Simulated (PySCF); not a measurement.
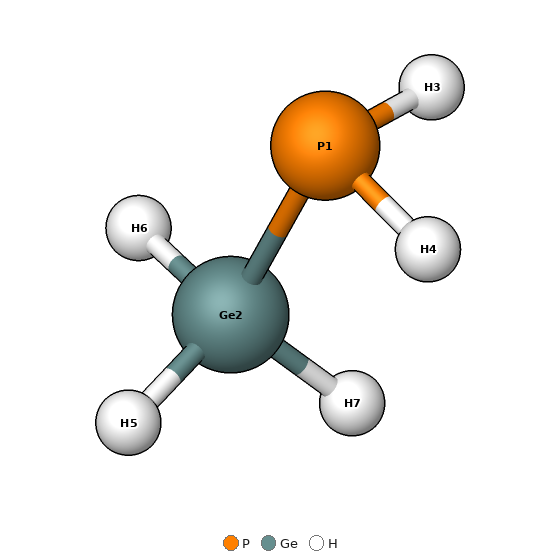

Structure of GePH₅ (GeH3PH2), SMILES [PH2][GeH3], singlet.

GIAO shifts, PBE0/pcSseg-1 (IEF-PCM water), PySCF, at a PBE0-D3(BJ)/def2-SVP geometry (no frequency check), against PH₃ for ³¹P and GeMe₄ for ⁷³Ge computed at the same level (³¹P: the usual scale starts at 85 % H₃PO₄ instead). fully decoupled, line heights follow the number of nuclei, widths are arbitrary (no quadrupolar broadening); values of one conformer, averaged over methyl-type rotors and exact or near symmetry.

> How many ³¹P lines appear, and where?

1 signal.


| δ (ppm) | nuclei | atoms |
| --- | --- | --- |
| −21.3 | 1 | P1 |

> Predict the ⁷³Ge spectrum.

1 signal.


| δ (ppm) | nuclei | atoms |
| --- | --- | --- |
| −249.2 | 1 | Ge2 |

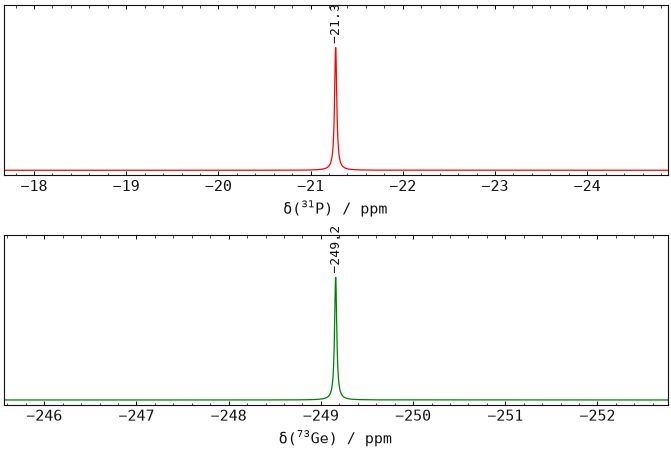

Known limits of this run: relativity, spin-orbit coupling included, is left out, which matters for Ge nuclei and their neighbours.

The PBE0/pcSseg-1 NMR shielding run behind this (7 atoms in its input) took 3.1 s (wall time) on one thread of Arm Neoverse V1, with a peak memory of 0.51 GiB. The host was shared, so the time is rough.
